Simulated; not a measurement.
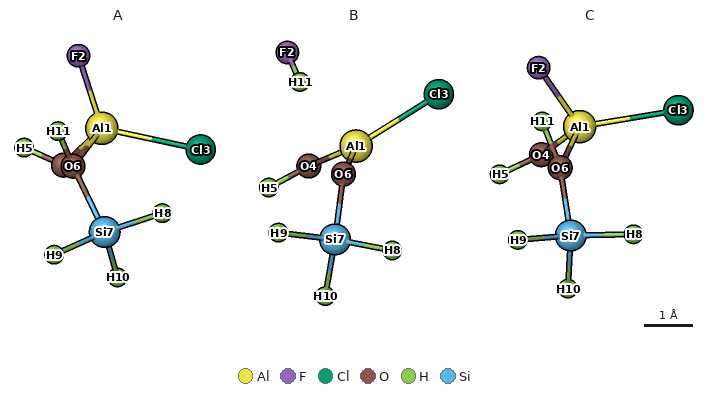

3 geometries from one relaxation of AlSiH$_{5}$O$_{2}$ClF, in shuffled order. Style: ball-and-stick. Shown from a free direction.

The run was meant to prepare an end point of a later path (reaction) calculation, from a guessed geometry; whether the relaxed structure still is that end point isn't judged here.

The calculation used RKS PBE0-D4/6-31G* in the program. (no spin polarisation; force threshold 0.03 eV/Å; at most 50 steps)

### Order the frames from highest to lowest energy.

B, C, A. They are steps 0, 11, 26, at +33.2 kcal/mol, +11.8 kcal/mol relative to the last. The energy falls by 33.2 kcal/mol in 24 accepted moves (26 points after the start). The largest force component goes from 0.87 to 0.015 eV/Å. The line search rejected the trial steps at points 7, 15 of the run, counted from 0. The atom that moves furthest after the best rigid fit is Cl3 (1.32 Å). By element the largest moves are Cl 1.32 Å, F 1.08 Å, H 1.06 Å, O 0.76 Å, Al 0.55 Å, Si 0.21 Å. Among the contacts that change: F2–H11 0.932 → 2.387 Å, O6–H11 2.205 → 0.971 Å, Al1–F2 2.874 → 1.672 Å, Al1–O6 1.750 → 1.945 Å. New bonds form, among them: Al1–F2 (2.87 → 1.67 Å), O6–H11 (2.20 → 0.97 Å). Bonds break, among them: F2–H11 (0.93 → 2.39 Å). Among the angles between lasting bonds that change: Cl3–Al1–O6 117.7° → 99.6°, Al1–O6–Si7 143.3° → 127.1°, O4–Al1–O6 123.1° → 108.6°. Among other motions, groups turn about O6–Si7 by about 30°. The run took 56 s on 4 threads of Arm Neoverse V2, on a shared host, peak memory 0.28 GiB.

Limits of the set-up: the start holds two separate molecules, 2.2 Å apart at their closest, whose relative position is a soft coordinate.
